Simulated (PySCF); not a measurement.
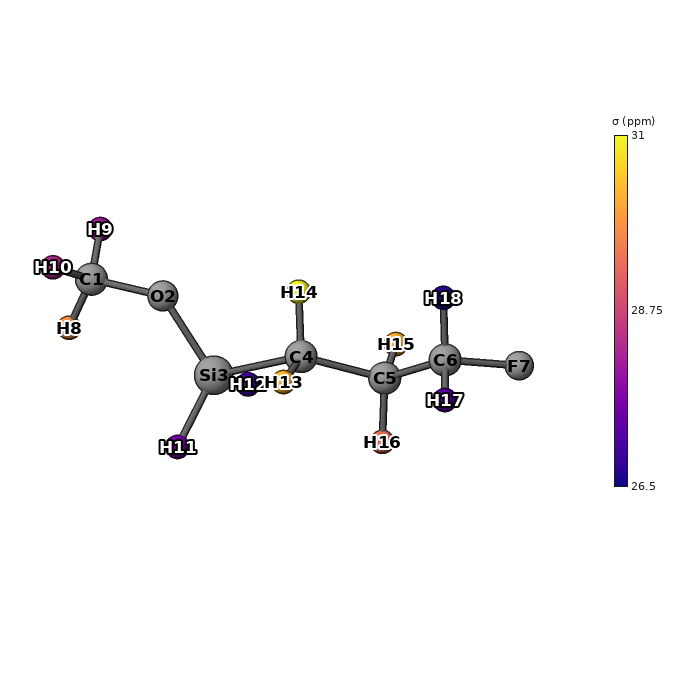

Atoms are coloured by their isotropic NMR shieldings (H only, the others grey). Geometry: a frame of a GFN2-xTB molecular-dynamics simulation, not a minimum. Properties computed with GIAO PBE0/pcSseg-1 NMR shielding, non-relativistic, gas phase (PySCF 2.14.0).

**Which H atom is the most shielded (lowest chemical shift)?**

H14 (30.91 ppm).

**Which H atom is the least shielded (highest chemical shift)?**

H18 (26.72 ppm).

**How wide is the range of H shifts?**

4.19 ppm.

Give the isotropic NMR shieldings of the H atoms atom by atom.

| atom | σ (ppm) |
| --- | --- |
| H8 | 29.85 |
| H9 | 28.05 |
| H10 | 28.28 |
| H11 | 27.54 |
| H12 | 26.93 |
| H13 | 30.29 |
| H14 | 30.91 |
| H15 | 30.19 |
| H16 | 29.40 |
| H17 | 27.24 |
| H18 | 26.72 |

Run time: the PBE0/pcSseg-1 NMR shielding run behind this (18 atoms in its input) took 68 s of wall time on one thread (processor not recorded).
